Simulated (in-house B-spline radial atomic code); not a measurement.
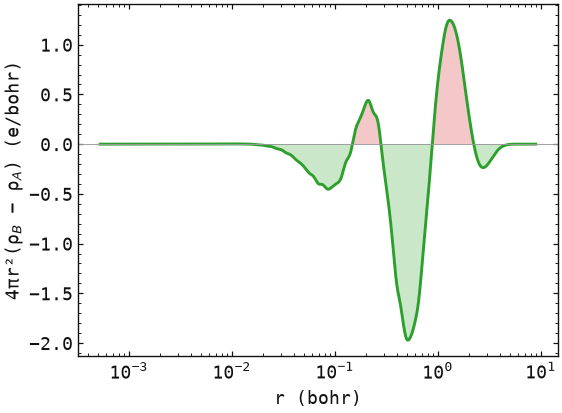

The strontium ion Sr⁶⁺ was computed in two configurations: [Ar] 3d10 4s2 4p1 5s1 (high spin); [Ne] 3s2 3p5 3d10 4s2 4p2 4f1 (high spin). Method: non-relativistic Hartree-Fock, spin-polarised, average of configuration, point nucleus, basis-set limit; computed with an in-house B-spline radial code.

The plot shows the radial density of run B less that of run A; on the logarithmic r axis, areas aren't charges.

Assign A and B and describe the change of the density.

Answer. A is [Ar] 3d10 4s2 4p1 5s1 (high spin); B is [Ne] 3s2 3p5 3d10 4s2 4p2 4f1 (high spin). B holds 1.0 electrons more than A where the difference is positive (most at r = 1.3 bohr) and 1.0 electrons fewer where it is negative (most at r = 0.51 bohr), with no net change. The energy of B less that of A is 277.1 eV.

Cost: of two timed runs behind this, the shorter took 0.3 s of wall time and the longer 0.46 s, on one thread (processor not recorded).
